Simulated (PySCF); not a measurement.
# CH₇NOSi₂: core binding energies at several levels of theory

How much do the core binding energies of CH₇NOSi₂ (`C=N[SiH2]O[SiH3]`) depend on the level of theory, and what does each level cost?

Programs: PySCF 2.14.0, with density-fitted response routines of our own. Each step states its level of theory. These are calculated values for one molecule in the gas phase, unless marked as measured. Atoms count from 0, in the outputs and in this text.

**1. The molecule as given**

12 atoms, charge 0, multiplicity 1; geometry from: GFN2-xTB. The atoms were then displaced at random by about 0.01 Å, so the start is not that level's minimum.

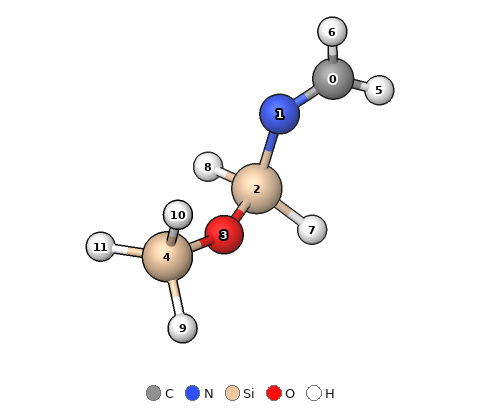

The starting geometry (carbon grey, nitrogen blue, silicon light orange, oxygen red, hydrogen white), atoms numbered.

**2. Relaxing the molecule at PBE0-D3(BJ)/def2-SVP**

Job settings and geometry (Å):

```
{"job": {"xc": "PBE0", "basis": "def2-SVP", "d3": "d3bj", "grid": 1, "shake": 0.01, "kind": "geom"}, "charge": 0, "multiplicity": 1}
C      2.512850     0.795440     0.463170
N      1.401420     0.572070    -0.102500
Si     0.500820    -0.865620    -0.453400
O     -0.965660    -0.588150     0.032780
Si    -2.433580     0.156110     0.037780
H      3.147740     0.073340     0.902810
H      2.850880     1.848040     0.523910
H      0.895690    -2.080640     0.265690
H      0.580910    -0.964720    -1.879450
H     -3.275700    -0.720030     0.865510
H     -2.272660     1.481380     0.658170
H     -2.903020     0.264500    -1.323490
```

Launch:

```bash
$ OMP_NUM_THREADS=1 python probes_run.py task.json out
```

This one command runs all jobs of the session in turn.

Standard output:

```text
step   0  E = -750.57455413  max force = 0.048998
step   1  E = -750.58581584  max force = 0.008987
step   2  E = -750.58632307  max force = 0.005749
step   3  E = -750.58649221  max force = 0.010387
step   4  E = -750.58681606  max force = 0.003782
step   5  E = -750.58696967  max force = 0.002072
step   6  E = -750.58707334  max force = 0.001756
step   7  E = -750.58712542  max force = 0.001623
step   8  E = -750.58721414  max force = 0.002132
step   9  E = -750.58727373  max force = 0.002536
step  10  E = -750.58731195  max force = 0.001443
step  11  E = -750.58734287  max force = 0.000752
step  12  E = -750.58735940  max force = 0.000895
step  13  E = -750.58739062  max force = 0.001201
step  14  E = -750.58741891  max force = 0.000996
step  15  E = -750.58743631  max force = 0.000570
step  16  E = -750.58743376  max force = 0.000178
step  17  E = -750.58743458  max force = 0.000127
optimisation converged
```

It took 2 min on 1 thread of Arm Neoverse N1, shared host; peak memory 0.46 GiB.

The steps of the relaxation:

| step | energy from step 0 (eV) | largest force component (eV/Å) |
| --- | --- | --- |
| 0 | 0.0000 | 2.5196 |
| 1 | -0.3064 | 0.4621 |
| 2 | -0.3202 | 0.2956 |
| 3 | -0.3249 | 0.5341 |
| 4 | -0.3337 | 0.1945 |
| 5 | -0.3378 | 0.1065 |
| 6 | -0.3407 | 0.0903 |
| 7 | -0.3421 | 0.0835 |
| 8 | -0.3445 | 0.1096 |
| 9 | -0.3461 | 0.1304 |
| 10 | -0.3472 | 0.0742 |
| 11 | -0.3480 | 0.0387 |
| 12 | -0.3484 | 0.0460 |
| 13 | -0.3493 | 0.0618 |
| 14 | -0.3501 | 0.0512 |
| 15 | -0.3505 | 0.0293 |
| 16 | -0.3505 | 0.0092 |
| 17 | -0.3505 | 0.0065 |

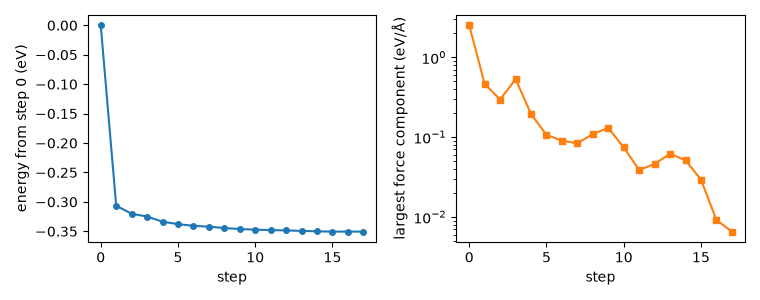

Energy and largest force along the relaxation.

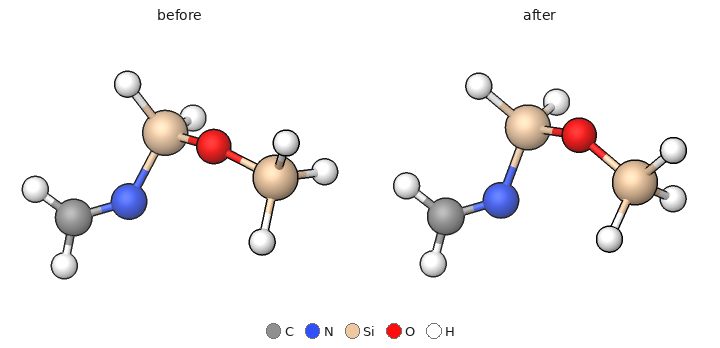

Before and after, at one scale.

Distances of close pairs at the start and the end, largest changes first:

| bond | before (Å) | after (Å) | change (Å) |
| --- | --- | --- | --- |
| Si2–O3 | 1.570 | 1.652 | +0.082 |
| Si2–H8 | 1.432 | 1.490 | +0.058 |
| C0–H5 | 1.057 | 1.112 | +0.055 |
| Si4–H11 | 1.444 | 1.494 | +0.050 |
| Si2–H7 | 1.466 | 1.495 | +0.029 |
| Si4–H10 | 1.472 | 1.492 | +0.020 |
| Si4–H9 | 1.470 | 1.490 | +0.020 |
| N1–Si2 | 1.732 | 1.752 | +0.019 |

The end geometry stands in the next job.

| at the end point | value |
| --- | --- |
| point group (found at 0.08 Å tolerance) | C1 |
| rotational constants (GHz, main isotopes) | 6.591, 1.626, 1.382 |
| dipole moment (D) | 1.52 |

**3. Core holes by ΔSCF: SCAN, X2C**

Job settings and geometry (Å):

```
{"job": {"kind": "xps"}, "charge": 0, "multiplicity": 1}
C      2.345031     0.791461     0.401939
N      1.264666     0.571975    -0.210435
Si     0.496176    -0.989266    -0.410531
O     -1.067163    -0.844418     0.101809
Si    -2.312170     0.258949     0.056129
H      2.961249     0.008220     0.896316
H      2.749103     1.818618     0.481660
H      1.149578    -2.063513     0.398048
H      0.542680    -1.316422    -1.863344
H     -3.568614    -0.464006     0.401254
H     -2.081313     1.350112     1.047307
H     -2.439742     0.850766    -1.309653
```

With the program's defaults for keys left out, this is: delta-SCF UKS SCAN, pcX-2 on the ionised atom, pcseg-1 elsewhere, spin-free X2C.

Standard output:

```text
ground state, core basis on atom 0 (C), 144 functions
  cycle   1  E = -752.28432512  |g| = 7.91e-01
  cycle   2  E = -751.82318157  |g| = 1.66e+00
  cycle   3  E = -752.40313415  |g| = 1.50e-01
  cycle   4  E = -752.40751646  |g| = 7.96e-02
  cycle   5  E = -752.40892781  |g| = 3.32e-02
  cycle   6  E = -752.40916116  |g| = 8.68e-03
  cycle   7  E = -752.40918089  |g| = 1.70e-03
  cycle   8  E = -752.40917982  |g| = 3.47e-04
  E(ground) = -752.48157330 Eh
hole in C 1s of atom 0
  cycle   1  E = -741.09554385  |g| = 1.49e+00
  cycle   2  E = -739.08348827  |g| = 2.16e+00
  cycle   3  E = -741.35468458  |g| = 7.44e-01
  cycle   4  E = -741.52735197  |g| = 5.60e-01
  cycle   5  E = -741.65312531  |g| = 1.70e-01
  cycle   6  E = -741.66340883  |g| = 5.67e-02
  cycle   7  E = -741.66549953  |g| = 2.32e-02
  cycle   8  E = -741.66581731  |g| = 1.14e-02
  cycle   9  E = -741.66598104  |g| = 6.03e-03
  cycle  10  E = -741.66609347  |g| = 4.55e-03
  cycle  11  E = -741.66616314  |g| = 2.52e-03
  cycle  12  E = -741.66617406  |g| = 9.20e-04
  cycle  13  E = -741.66617410  |g| = 5.86e-04
  cycle  14  E = -741.66617438  |g| = 1.29e-04
  E(ion) = -741.73687532 Eh   <S^2> = 0.8486   hole on atom = 1.000   binding energy = 292.378 eV
ground state, core basis on atom 1 (N), 144 functions
  cycle   1  E = -752.42227800  |g| = 7.55e-02
  cycle   2  E = -752.42186093  |g| = 4.98e-02
  cycle   3  E = -752.42150857  |g| = 6.30e-02
  cycle   4  E = -752.42241365  |g| = 5.38e-03
  cycle   5  E = -752.42242240  |g| = 1.12e-03
  cycle   6  E = -752.42242280  |g| = 3.17e-04
  E(ground) = -752.49346938 Eh
hole in N 1s of atom 1
  cycle   1  E = -736.83864524  |g| = 1.86e+00
  cycle   2  E = -734.57139412  |g| = 2.40e+00
  cycle   3  E = -737.23867243  |g| = 7.17e-01
  cycle   4  E = -737.47475496  |g| = 4.40e-01
  cycle   5  E = -737.53885167  |g| = 1.88e-01
  cycle   6  E = -737.55183793  |g| = 6.75e-02
  cycle   7  E = -737.55351310  |g| = 1.84e-02
  cycle   8  E = -737.55371144  |g| = 3.87e-03
  cycle   9  E = -737.55373119  |g| = 1.72e-03
  cycle  10  E = -737.55373777  |g| = 8.49e-04
  cycle  11  E = -737.55373755  |g| = 2.34e-04
  E(ion) = -737.62356309 Eh   <S^2> = 0.7845   hole on atom = 1.000   binding energy = 404.631 eV
ground state, core basis on atom 2 (Si), 155 functions
  cycle   1  E = -752.51234756  |g| = 2.90e-01
  cycle   2  E = -752.51234630  |g| = 5.41e-02
  cycle   3  E = -752.51193866  |g| = 5.94e-02
  cycle   4  E = -752.51256129  |g| = 2.82e-02
  cycle   5  E = -752.51274781  |g| = 3.27e-03
  cycle   6  E = -752.51274928  |g| = 6.40e-04
  cycle   7  E = -752.51275050  |g| = 1.99e-04
  E(ground) = -752.54376404 Eh
hole in Si 1s of atom 2
  cycle   1  E = -683.55680935  |g| = 4.35e+00
  cycle   2  E = -683.38267437  |g| = 2.27e+00
  cycle   3  E = -684.07908211  |g| = 9.39e-01
  cycle   4  E = -684.53912163  |g| = 3.67e-01
  cycle   5  E = -684.58167988  |g| = 2.38e-01
  cycle   6  E = -684.60575468  |g| = 7.32e-02
  cycle   7  E = -684.60812270  |g| = 2.06e-02
  cycle   8  E = -684.60832315  |g| = 7.73e-03
  cycle   9  E = -684.60834152  |g| = 4.36e-03
  cycle  10  E = -684.60835008  |g| = 5.87e-04
  cycle  11  E = -684.60834935  |g| = 1.34e-04
  E(ion) = -684.64707836 Eh   <S^2> = 0.7522   hole on atom = 1.000   binding energy = 1847.563 eV
hole in Si 2p of atom 2
  cycle   1  E = -748.22153831  |g| = 1.24e+00
  cycle   2  E = -747.99297952  |g| = 1.19e+00
  cycle   3  E = -748.46759888  |g| = 3.68e-01
  cycle   4  E = -748.53583946  |g| = 1.30e-01
  cycle   5  E = -748.54070388  |g| = 7.81e-02
  cycle   6  E = -748.54306931  |g| = 2.82e-02
  cycle   7  E = -748.54344921  |g| = 6.92e-03
  cycle   8  E = -748.54345977  |g| = 5.30e-03
  cycle   9  E = -748.54347237  |g| = 4.26e-04
  E(ion) = -748.58558814 Eh   <S^2> = 0.7520   hole on atom = 1.003   binding energy = 107.707 eV
  2p3/2 = 107.529 eV   2p1/2 = 108.154 eV
ground state, core basis on atom 3 (O), 144 functions
  cycle   1  E = -752.44228470  |g| = 1.12e-01
  cycle   2  E = -752.43995472  |g| = 1.33e-01
  cycle   3  E = -752.44268234  |g| = 5.23e-02
  cycle   4  E = -752.44314470  |g| = 4.99e-03
  cycle   5  E = -752.44315297  |g| = 6.07e-04
  cycle   6  E = -752.44315212  |g| = 2.18e-04
  E(ground) = -752.51288902 Eh
hole in O 1s of atom 3
  cycle   1  E = -731.84304924  |g| = 2.23e+00
  cycle   2  E = -731.37275399  |g| = 2.20e+00
  cycle   3  E = -732.62389126  |g| = 3.99e-01
  cycle   4  E = -732.66243456  |g| = 1.61e-01
  cycle   5  E = -732.67515919  |g| = 6.93e-02
  cycle   6  E = -732.67710570  |g| = 3.73e-02
  cycle   7  E = -732.67774406  |g| = 5.93e-03
  cycle   8  E = -732.67775943  |g| = 1.50e-03
  cycle   9  E = -732.67776183  |g| = 4.26e-04
  E(ion) = -732.74755942 Eh   <S^2> = 0.7621   hole on atom = 1.000   binding energy = 537.842 eV
ground state, core basis on atom 4 (Si), 155 functions
  cycle   1  E = -752.50487503  |g| = 3.10e-01
  cycle   2  E = -752.49917788  |g| = 2.12e-01
  cycle   3  E = -752.50069782  |g| = 1.86e-01
  cycle   4  E = -752.50725703  |g| = 1.65e-02
  cycle   5  E = -752.50729999  |g| = 4.30e-03
  cycle   6  E = -752.50730223  |g| = 1.83e-03
  cycle   7  E = -752.50730294  |g| = 3.96e-04
  E(ground) = -752.53830751 Eh
hole in Si 1s of atom 4
  cycle   1  E = -683.56211865  |g| = 4.35e+00
  cycle   2  E = -682.33648661  |g| = 2.39e+00
  cycle   3  E = -679.96029905  |g| = 2.32e+00
  cycle   4  E = -684.46396941  |g| = 5.35e-01
  cycle   5  E = -684.52198313  |g| = 4.50e-01
  cycle   6  E = -684.59735474  |g| = 1.50e-01
  cycle   7  E = -684.60793230  |g| = 3.71e-02
  cycle   8  E = -684.60829483  |g| = 3.03e-02
  cycle   9  E = -684.60867534  |g| = 8.67e-03
  cycle  10  E = -684.60871805  |g| = 2.20e-03
  cycle  11  E = -684.60872057  |g| = 3.41e-04
  E(ion) = -684.64782594 Eh   <S^2> = 0.7523   hole on atom = 1.000   binding energy = 1847.394 eV
hole in Si 2p of atom 4
  cycle   1  E = -748.22286751  |g| = 1.23e+00
  cycle   2  E = -746.79399881  |g| = 1.50e+00
  cycle   3  E = -748.07041497  |g| = 9.04e-01
  cycle   4  E = -748.49394856  |g| = 2.45e-01
  cycle   5  E = -748.51564372  |g| = 2.25e-01
  cycle   6  E = -748.53668614  |g| = 4.03e-02
  cycle   7  E = -748.53746682  |g| = 1.94e-02
  cycle   8  E = -748.53762963  |g| = 8.52e-03
  cycle   9  E = -748.53765961  |g| = 2.51e-03
  cycle  10  E = -748.53766268  |g| = 6.57e-04
  cycle  11  E = -748.53766256  |g| = 8.07e-05
  E(ion) = -748.57983373 Eh   <S^2> = 0.7514   hole on atom = 1.003   binding energy = 107.716 eV
  2p3/2 = 107.465 eV   2p1/2 = 108.090 eV
```

It took 54 s on 1 thread of Arm Neoverse N1, shared host; peak memory 0.53 GiB.

Binding energies by hole, beside the orbital energy of the ground state; the difference holds orbital relaxation and, for a density functional, its self-interaction error:

| hole | stands for | environment | ΔSCF (eV; 2p as the shell's mean) | −ε (eV) | ⟨S²⟩ |
| --- | --- | --- | --- | --- | --- |
| C1s on C0 | C0 | C=N carbon | 292.38 | 275.5 | 0.849 |
| N1s on N1 | N1 | imine nitrogen | 404.63 | 385.9 | 0.784 |
| Si1s on Si2 | Si2 | silicon bonded to N, O, 2 H | 1847.56 | 1794.2 | 0.752 |
| Si2p on Si2 | Si2 | silicon bonded to N, O, 2 H | 107.74 | 96.9 | 0.752 |
| O1s on O3 | O3 | oxygen bonded to 2 Si | 537.84 | 516.5 | 0.762 |
| Si1s on Si4 | Si4 | silicon bonded to O, 3 H | 1847.39 | 1793.9 | 0.752 |
| Si2p on Si4 | Si4 | silicon bonded to O, 3 H | 107.67 | 96.6 | 0.751 |

With the spin-orbit splitting: Si2 2p3/2 107.53, 2p1/2 108.15 eV; Si4 2p3/2 107.47, 2p1/2 108.09 eV. The table gives each 2p level as the mean over the whole 2p shell (two parts 2p3/2, one part 2p1/2), which differs a little from the single hole in the log.

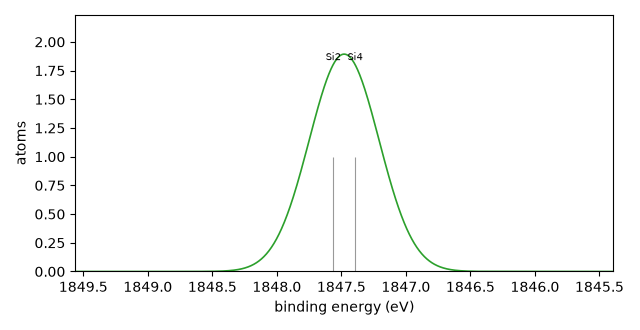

The Si1s photoelectron lines, weighted by the number of atoms. Lines are broadened to a width of 0.60 eV (Gaussian).

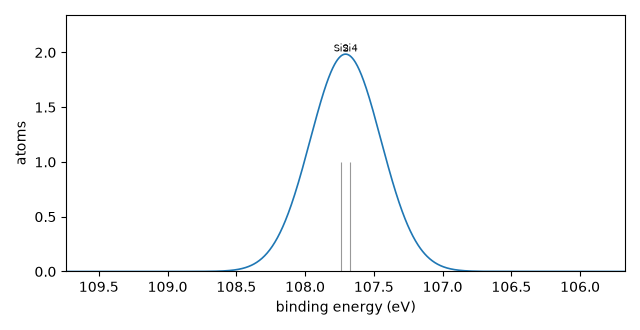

The Si2p photoelectron lines, weighted by the number of atoms. Lines are broadened to a width of 0.60 eV (Gaussian).

**4. Core-electron binding energies: B3LYP, X2C**

Same as in step 3 but for these lines:

```diff
@@ -1,2 +1,2 @@
-{"job": {"kind": "xps"}, "charge": 0, "multiplicity": 1}
+{"job": {"kind": "xps", "xc": "B3LYP"}, "charge": 0, "multiplicity": 1}
 C      2.345031     0.791461     0.401939
```

Method: delta-SCF UKS B3LYP, pcX-2 on the ionised atom, pcseg-1 elsewhere, spin-free X2C.

Standard output:

```text
ground state, core basis on atom 0 (C), 144 functions
  cycle   1  E = -752.42592835  |g| = 7.87e-01
  cycle   2  E = -752.09407977  |g| = 1.50e+00
  cycle   3  E = -752.54455183  |g| = 9.35e-02
  cycle   4  E = -752.54613370  |g| = 5.73e-02
  cycle   5  E = -752.54687347  |g| = 1.95e-02
  cycle   6  E = -752.54695077  |g| = 5.36e-03
  cycle   7  E = -752.54695736  |g| = 6.25e-04
  cycle   8  E = -752.54695736  |g| = 1.38e-04
  E(ground) = -752.54675909 Eh
hole in C 1s of atom 0
  cycle   1  E = -741.23721536  |g| = 1.50e+00
  cycle   2  E = -739.33918910  |g| = 2.11e+00
  cycle   3  E = -741.53910555  |g| = 6.78e-01
  cycle   4  E = -741.69811056  |g| = 4.74e-01
  cycle   5  E = -741.78801186  |g| = 1.33e-01
  cycle   6  E = -741.79515960  |g| = 3.14e-02
  cycle   7  E = -741.79554386  |g| = 1.89e-02
  cycle   8  E = -741.79571660  |g| = 3.84e-03
  cycle   9  E = -741.79574614  |g| = 2.16e-03
  cycle  10  E = -741.79576297  |g| = 1.04e-03
  cycle  11  E = -741.79576861  |g| = 4.56e-04
  E(ion) = -741.79573502 Eh   <S^2> = 0.7817   hole on atom = 1.000   binding energy = 292.550 eV
ground state, core basis on atom 1 (N), 144 functions
  cycle   1  E = -752.55833114  |g| = 5.64e-02
  cycle   2  E = -752.55786893  |g| = 5.33e-02
  cycle   3  E = -752.55822356  |g| = 3.46e-02
  cycle   4  E = -752.55847954  |g| = 1.82e-03
  cycle   5  E = -752.55847911  |g| = 3.57e-04
  E(ground) = -752.55832815 Eh
hole in N 1s of atom 1
  cycle   1  E = -736.98371831  |g| = 1.87e+00
  cycle   2  E = -734.82305828  |g| = 2.37e+00
  cycle   3  E = -737.43121305  |g| = 6.49e-01
  cycle   4  E = -737.64226737  |g| = 3.49e-01
  cycle   5  E = -737.68210902  |g| = 1.48e-01
  cycle   6  E = -737.68962252  |g| = 5.46e-02
  cycle   7  E = -737.69072319  |g| = 9.56e-03
  cycle   8  E = -737.69077871  |g| = 2.08e-03
  cycle   9  E = -737.69078459  |g| = 1.07e-03
  cycle  10  E = -737.69078902  |g| = 4.89e-04
  E(ion) = -737.69088169 Eh   <S^2> = 0.7673   hole on atom = 1.000   binding energy = 404.564 eV
ground state, core basis on atom 2 (Si), 155 functions
  cycle   1  E = -752.62226040  |g| = 1.70e-01
  cycle   2  E = -752.62231855  |g| = 5.51e-02
  cycle   3  E = -752.62231418  |g| = 4.56e-02
  cycle   4  E = -752.62265460  |g| = 1.93e-02
  cycle   5  E = -752.62273612  |g| = 2.36e-03
  cycle   6  E = -752.62273714  |g| = 3.13e-04
  E(ground) = -752.62274233 Eh
hole in Si 1s of atom 2
  cycle   1  E = -683.70459820  |g| = 4.39e+00
  cycle   2  E = -683.91012308  |g| = 2.08e+00
  cycle   3  E = -684.48928055  |g| = 7.43e-01
  cycle   4  E = -684.73054065  |g| = 3.07e-01
  cycle   5  E = -684.76664313  |g| = 1.31e-01
  cycle   6  E = -684.77324055  |g| = 3.37e-02
  cycle   7  E = -684.77373734  |g| = 9.60e-03
  cycle   8  E = -684.77377202  |g| = 4.83e-03
  cycle   9  E = -684.77378203  |g| = 4.84e-04
  E(ion) = -684.77381122 Eh   <S^2> = 0.7517   hole on atom = 1.000   binding energy = 1846.263 eV
hole in Si 2p of atom 2
  cycle   1  E = -748.33874205  |g| = 1.23e+00
  cycle   2  E = -748.28126769  |g| = 1.06e+00
  cycle   3  E = -748.62513611  |g| = 2.74e-01
  cycle   4  E = -748.65945980  |g| = 9.86e-02
  cycle   5  E = -748.66244489  |g| = 4.94e-02
  cycle   6  E = -748.66340536  |g| = 1.29e-02
  cycle   7  E = -748.66348648  |g| = 2.82e-03
  cycle   8  E = -748.66348840  |g| = 1.16e-03
  cycle   9  E = -748.66348911  |g| = 2.23e-04
  E(ion) = -748.66352441 Eh   <S^2> = 0.7522   hole on atom = 1.002   binding energy = 107.736 eV
  2p3/2 = 107.557 eV   2p1/2 = 108.178 eV
ground state, core basis on atom 3 (O), 144 functions
  cycle   1  E = -752.57831860  |g| = 7.30e-02
  cycle   2  E = -752.57791583  |g| = 6.23e-02
  cycle   3  E = -752.57839421  |g| = 3.68e-02
  cycle   4  E = -752.57861791  |g| = 3.36e-03
  cycle   5  E = -752.57862289  |g| = 8.37e-04
  cycle   6  E = -752.57862425  |g| = 2.85e-04
  E(ground) = -752.57868679 Eh
hole in O 1s of atom 3
  cycle   1  E = -731.99370465  |g| = 2.24e+00
  cycle   2  E = -731.65786054  |g| = 2.15e+00
  cycle   3  E = -732.79556820  |g| = 3.01e-01
  cycle   4  E = -732.81923570  |g| = 8.73e-02
  cycle   5  E = -732.82257595  |g| = 3.57e-02
  cycle   6  E = -732.82310508  |g| = 1.42e-02
  cycle   7  E = -732.82319268  |g| = 2.23e-03
  cycle   8  E = -732.82319499  |g| = 3.66e-04
  E(ion) = -732.82328036 Eh   <S^2> = 0.7566   hole on atom = 1.000   binding energy = 537.572 eV
ground state, core basis on atom 4 (Si), 155 functions
  cycle   1  E = -752.61666555  |g| = 1.81e-01
  cycle   2  E = -752.61515848  |g| = 1.25e-01
  cycle   3  E = -752.61635340  |g| = 8.74e-02
  cycle   4  E = -752.61774635  |g| = 1.08e-02
  cycle   5  E = -752.61776500  |g| = 1.97e-03
  cycle   6  E = -752.61776487  |g| = 6.46e-04
  cycle   7  E = -752.61776337  |g| = 9.01e-05
  E(ground) = -752.61759716 Eh
hole in Si 1s of atom 4
  cycle   1  E = -683.70989006  |g| = 4.38e+00
  cycle   2  E = -682.63722686  |g| = 2.34e+00
  cycle   3  E = -680.64981404  |g| = 2.12e+00
  cycle   4  E = -684.66460934  |g| = 4.71e-01
  cycle   5  E = -684.73083085  |g| = 3.20e-01
  cycle   6  E = -684.76856193  |g| = 1.23e-01
  cycle   7  E = -684.77505523  |g| = 2.04e-02
  cycle   8  E = -684.77523771  |g| = 1.04e-02
  cycle   9  E = -684.77527383  |g| = 4.22e-03
  cycle  10  E = -684.77528318  |g| = 8.38e-04
  cycle  11  E = -684.77528357  |g| = 1.28e-04
  E(ion) = -684.77513731 Eh   <S^2> = 0.7517   hole on atom = 1.000   binding energy = 1846.087 eV
hole in Si 2p of atom 4
  cycle   1  E = -748.34096170  |g| = 1.22e+00
  cycle   2  E = -747.24853199  |g| = 1.45e+00
  cycle   3  E = -748.40031331  |g| = 7.01e-01
  cycle   4  E = -748.63205405  |g| = 1.98e-01
  cycle   5  E = -748.64814204  |g| = 1.56e-01
  cycle   6  E = -748.65869743  |g| = 2.73e-02
  cycle   7  E = -748.65905804  |g| = 9.17e-03
  cycle   8  E = -748.65909584  |g| = 4.29e-03
  cycle   9  E = -748.65910214  |g| = 1.08e-03
  cycle  10  E = -748.65910185  |g| = 1.82e-04
  E(ion) = -748.65894987 Eh   <S^2> = 0.7517   hole on atom = 1.002   binding energy = 107.720 eV
  2p3/2 = 107.475 eV   2p1/2 = 108.095 eV
```

Wall time 71 s (1 thread of Arm Neoverse N1, shared host); peak memory 0.63 GiB.

The holes in one table. −ε is the ground-state orbital energy:

| hole | stands for | environment | ΔSCF (eV; 2p as the shell's mean) | −ε (eV) | ⟨S²⟩ |
| --- | --- | --- | --- | --- | --- |
| C1s on C0 | C0 | C=N carbon | 292.55 | 278.8 | 0.782 |
| N1s on N1 | N1 | imine nitrogen | 404.56 | 389.7 | 0.767 |
| Si1s on Si2 | Si2 | silicon bonded to N, O, 2 H | 1846.26 | 1803.7 | 0.752 |
| Si2p on Si2 | Si2 | silicon bonded to N, O, 2 H | 107.76 | 99.5 | 0.752 |
| O1s on O3 | O3 | oxygen bonded to 2 Si | 537.57 | 520.7 | 0.757 |
| Si1s on Si4 | Si4 | silicon bonded to O, 3 H | 1846.09 | 1803.4 | 0.752 |
| Si2p on Si4 | Si4 | silicon bonded to O, 3 H | 107.68 | 99.2 | 0.752 |

With the spin-orbit splitting: Si2 2p3/2 107.56, 2p1/2 108.18 eV; Si4 2p3/2 107.47, 2p1/2 108.10 eV. The table gives each 2p level as the mean over the whole 2p shell (two parts 2p3/2, one part 2p1/2), which differs a little from the single hole in the log.

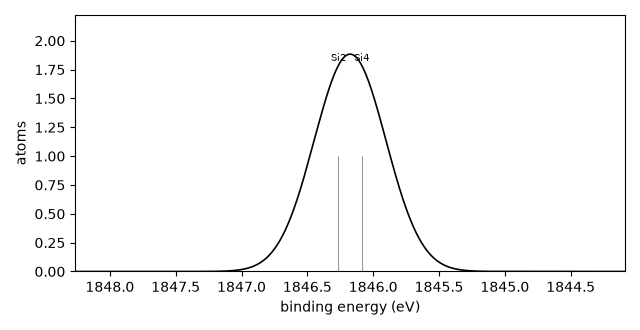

The Si1s photoelectron lines, weighted by the number of atoms. Lines are broadened to a width of 0.60 eV (Gaussian).

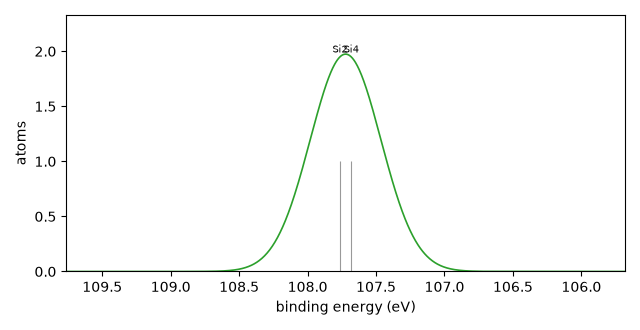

The Si2p photoelectron lines, weighted by the number of atoms. Lines are broadened to a width of 0.60 eV (Gaussian).

(Continued in part 2 of 4.)
